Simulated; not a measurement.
A series of calculations on CH$_{5}$B$_{2}$Cl

**1. Relaxation**

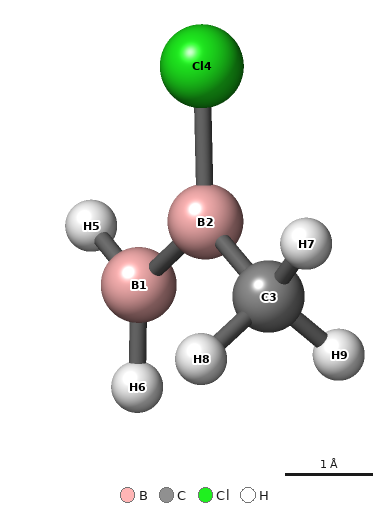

CH₅B₂Cl, before the relaxation. The picture is a ball-and-stick view, seen from a free direction.

The run was meant to prepare an end point of a later path (torsion) calculation, from a guessed geometry; whether the relaxed structure still is that end point isn't judged here.

Computed with an electronic-structure code, RKS B3LYP-D4/def2-SVP.

The input:
```yaml
crystal:
  periodic: [false, false, false]
  atoms:
    - { symbol: B, position_ang: [-0.324, 1.3632, -0.6141] }
    - { symbol: B, position_ang: [-0.3, -0.2398, -0.4313] }
    - { symbol: C, position_ang: [0.4609, -0.8581, 0.7853] }
    - { symbol: Cl, position_ang: [-1.0599, -1.3287, -1.6526] }
    - { symbol: H, position_ang: [-0.9585, 1.8612, -1.5587] }
    - { symbol: H, position_ang: [0.1609, 2.1375, 0.1483] }
    - { symbol: H, position_ang: [0.4623, -1.965, 0.7684] }
    - { symbol: H, position_ang: [1.5967, -0.5324, 0.7466] }
    - { symbol: H, position_ang: [0.05, -0.4842, 1.7912] }
basis:
  gaussian: { orbitals: def2-SVP }
hamiltonian:
  xc: b3lyp
  dispersion: d4
relax:
  f_tol: 0.015
  max_steps: 40
```

Command:
```bash
dft run input.yaml --threads 1 --pin off --max-ram 2048MiB --backend cpu --events-out ev --progress --plain --runs-dir out
```

Predict the outcome.

Answer. The energy falls by 15.8 kcal/mol in 14 accepted moves (15 points after the start). Largest force component: 2.6 eV/Å at the start, 0.012 eV/Å at the end. The line search rejected the trial step at point 14 of the run, counted from 0. The largest moves after the best rigid fit, 1.18 Å, are those of H5 and H6. By element the largest moves are H 1.18 Å, Cl 0.84 Å, B 0.22 Å, C 0.14 Å. Among the contacts that change: C3–H8 1.182 → 1.108 Å, B1–B2 1.614 → 1.670 Å, C3–H9 1.149 → 1.101 Å, B1–H5 1.242 → 1.210 Å. Among the angles between lasting bonds that change: B1–B2–C3 119.2° → 131.0°, B1–B2–Cl4 121.1° → 110.1°, B2–C3–H8 109.5° → 106.6°. Among other motions, groups turn about B1–B2 by about 85°, B2–C3 by about 30°.

Step by step:

| step | E − E(0), kcal/mol | largest force component, eV/Å | note |
| --- | --- | --- | --- |
| 0 | 0.00 | 2.5690 |  |
| 1 | -6.27 | 0.9209 |  |
| 2 | -7.70 | 0.3095 |  |
| 3 | -7.89 | 0.1304 |  |
| 4 | -8.71 | 0.2458 |  |
| 5 | -9.68 | 0.4093 |  |
| 6 | -10.77 | 0.6118 |  |
| 7 | -13.13 | 0.4498 |  |
| 8 | -14.62 | 0.4556 |  |
| 9 | -15.46 | 0.1449 |  |
| 10 | -15.54 | 0.1595 |  |
| 11 | -15.57 | 0.3350 |  |
| 12 | -15.67 | 0.2433 |  |
| 13 | -15.81 | 0.0820 |  |
| 14 | -15.76 | 0.1208 | rejected |
| 15 | -15.82 | 0.0119 |  |

The structure at the end:

```xyz
9

B    -0.4388    1.4359   -0.6450
B    -0.0968   -0.1787   -0.3905
C     0.3925   -0.9337    0.8879
Cl   -0.3006   -1.0988   -1.9155
H    -1.5639    1.8683   -0.5434
H     0.4083    2.2194   -1.0062
H     0.0738   -1.9879    0.9195
H     1.5000   -0.9377    0.8478
H     0.1139   -0.4330    1.8285
```

After the run, drawn alike:

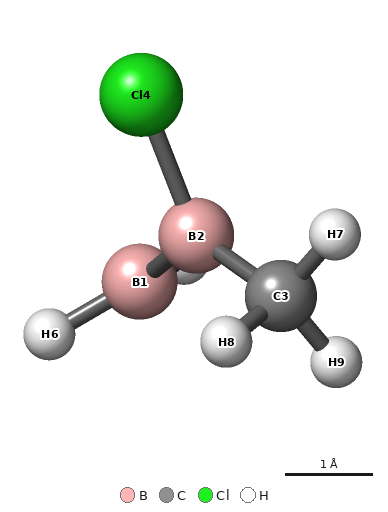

**2. Relaxation**

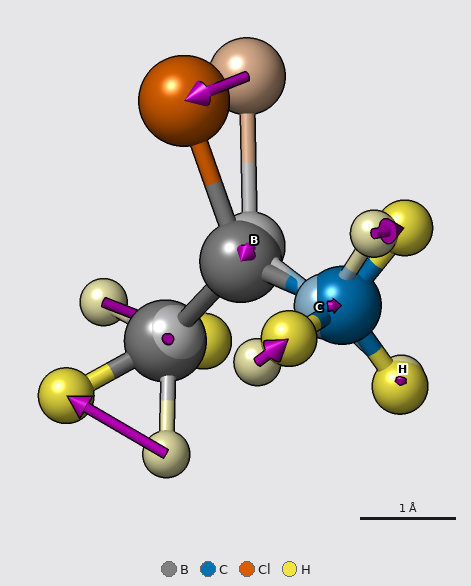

A relaxation of CH$_{5}$B$_{2}$Cl. The starting structure is drawn faded, the final one solid; purple arrows show the displacements, at their true length. The two geometries are superimposed by the best rigid fit.

A ball-and-stick model, seen from a free direction.

The run was meant to prepare an end point of a later path (torsion) calculation, from a guessed geometry; whether the relaxed structure still is that end point isn't judged here.

Level of theory: RKS B3LYP-D4/def2-SVP. Set-up: no spin polarisation; force threshold 0.015 eV/Å; at most 40 steps.

Q: Atoms of which element are displaced furthest, and by how much?

A: Hydrogen: up to 1.23 Å, against 0.82 Å for chlorine.

Q: Describe the change and its energy.

A: Over 17 accepted moves (19 points after the start) the energy falls by 64.4 kJ/mol. Largest force component: 2.7 eV/Å at the start, 0.013 eV/Å at the end. The line search rejected the trial steps at points 3, 16 of the run, counted from 0. An H atom moves most after the best rigid fit: 1.23 Å. By element the largest moves are H 1.23 Å, Cl 0.82 Å, B 0.24 Å, C 0.16 Å. Near-neighbour distances that change, for instance: C–H 1.182 → 1.108 Å, B–B 1.614 → 1.670 Å, C–H 1.149 → 1.102 Å, B–H 1.242 → 1.210 Å. Among the angles between lasting bonds that change: B–B–C 119.2° → 131.2°, B–B–Cl 121.1° → 109.8°, B–B–H 124.6° → 121.6°. Among other motions, groups turn about B–B by about 85°, B–C by about 30°. Cost: 59 s on 1 thread of Arm Neoverse V2, on a shared host, peak memory 0.16 GiB.

**3. Path**

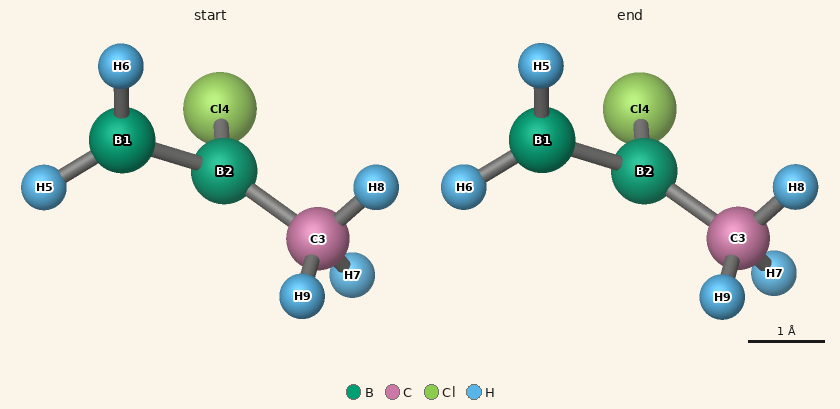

The two relaxed end points of a path for CH$_{5}$B$_{2}$Cl. The picture is a ball-and-stick view, seen from a free direction.

Method: RKS B3LYP-D4/def2-SVP.

Input file:
```yaml
crystal:
  periodic: [false, false, false]
  atoms:
    - { symbol: B, position_ang: [-0.415594, 1.439479, -0.65262] }
    - { symbol: B, position_ang: [-0.082693, -0.176516, -0.395031] }
    - { symbol: C, position_ang: [0.360324, -0.93874, 0.895841] }
    - { symbol: Cl, position_ang: [-0.231102, -1.087988, -1.931636] }
    - { symbol: H, position_ang: [-1.543718, 1.871327, -0.58918] }
    - { symbol: H, position_ang: [0.443811, 2.225022, -0.978596] }
    - { symbol: H, position_ang: [0.040927, -1.993052, 0.910013] }
    - { symbol: H, position_ang: [1.468554, -0.942434, 0.895729] }
    - { symbol: H, position_ang: [0.047891, -0.443398, 1.828581] }
basis:
  gaussian: { orbitals: def2-SVP }
hamiltonian:
  xc: b3lyp
  dispersion: d4
neb:
  order_check: false
  images: 9
  f_tol: 0.05
  max_iterations: 44
  initial_path: idpp
  final_atoms:
    - { symbol: B, position_ang: [-0.41139092, 1.44061871, -0.65428524] }
    - { symbol: B, position_ang: [-0.08800784, -0.17605817, -0.39071815] }
    - { symbol: C, position_ang: [0.35995355, -0.94054183, 0.89665816] }
    - { symbol: Cl, position_ang: [-0.25202042, -1.08695378, -1.92674114] }
    - { symbol: H, position_ang: [0.45346958, 2.21779261, -0.98750854] }
    - { symbol: H, position_ang: [-1.53641471, 1.87978133, -0.59053527] }
    - { symbol: H, position_ang: [0.05736851, -1.99956422, 0.90268828] }
    - { symbol: H, position_ang: [1.46832771, -0.92611572, 0.90195814] }
    - { symbol: H, position_ang: [0.03711456, -0.45525894, 1.83158476] }
```

Command:
```bash
dft run input.yaml --threads 1 --pin off --max-ram 2048MiB --backend cpu --events-out ev --progress --plain --runs-dir out
```

What barrier does the band find between them, and by what path?

The barrier is about 0.34 eV in both directions, with image 5 at the top; the ends have the same energy. The motion is a rotation about the B1–B2 bond by about 180°. No bond forms or breaks between the ends. Among the angles between lasting bonds that change up to the highest image: B1–B2–Cl4 110.1° → 117.6°, B1–B2–C3 131.0° → 123.6°. The band is converged.

Energies of the converged images:

```tsv
image	path (Å)	E (eV)
0	0.00	0.000
1	0.42	0.028
2	0.84	0.111
3	1.26	0.219
4	1.68	0.310
5	2.10	0.344
6	2.67	0.283
7	3.23	0.143
8	3.79	0.027
9	4.35	0.003
10	4.92	0.000
```

The geometry at the top of the path:

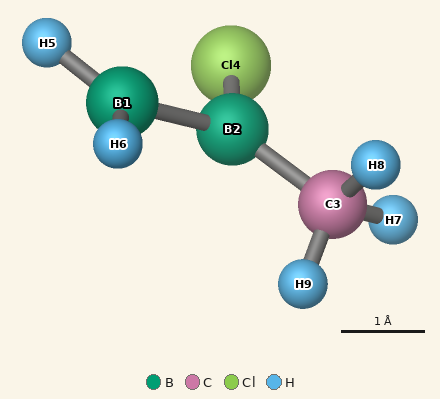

The run took 5.9 min on 1 thread of Arm Neoverse V2 (shared host), peak memory 0.16 GiB.
